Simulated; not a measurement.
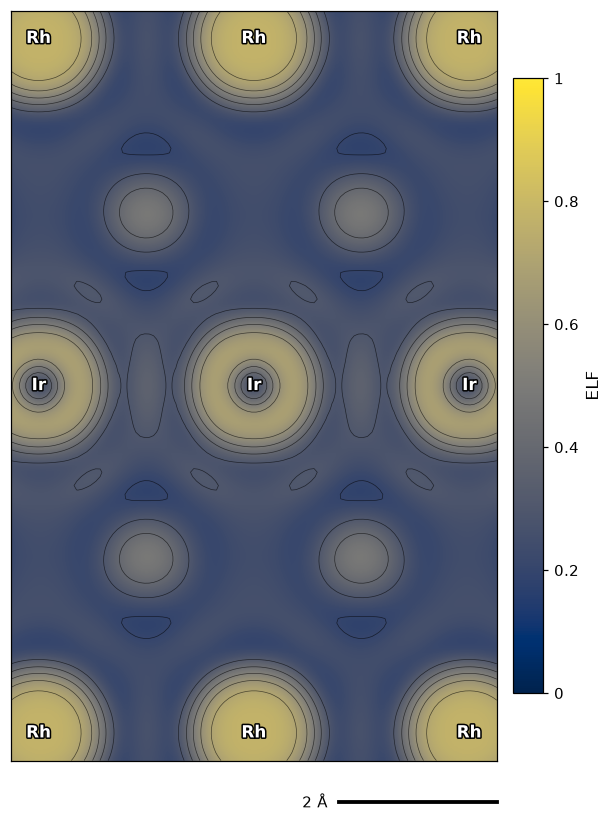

*IrRh$_{3}$. ELF on the (100) plane of the conventional cell.*

Space group P-6m2; a structure generated by program, which may or may not match a known phase; computed without spin polarisation.

All numbers below come from an electronic-structure code, DFT PBE, scalar-relativistic, plane waves, PAW.

Core electrons are frozen (PAW), and the valence fields are smoothed inside the atomic spheres.

### Interpret the plot.

- The section cuts through Ir and Rh sites.
- Atoms just off the plane (Rh, 0.8 Å away) can leave unmarked features too.
- Rh–Rh (2.73 Å): the ELF is about 0.25 at the midpoint (no shared electron pair shows on this line).
- Ir–Ir (2.73 Å): the ELF is about 0.35 at the midpoint (no localised pair shows between them).
- The features right at Ir and Rh lie inside the PAW spheres, where the map follows smoothed inner orbitals and isn't to be read closely.

Cost: the PBE cell relaxation behind this (4 atoms in its input) took 52 s on one thread of Arm Neoverse V2, with a peak memory of 0.5 GiB. The host was shared with other jobs. The program was a development build.
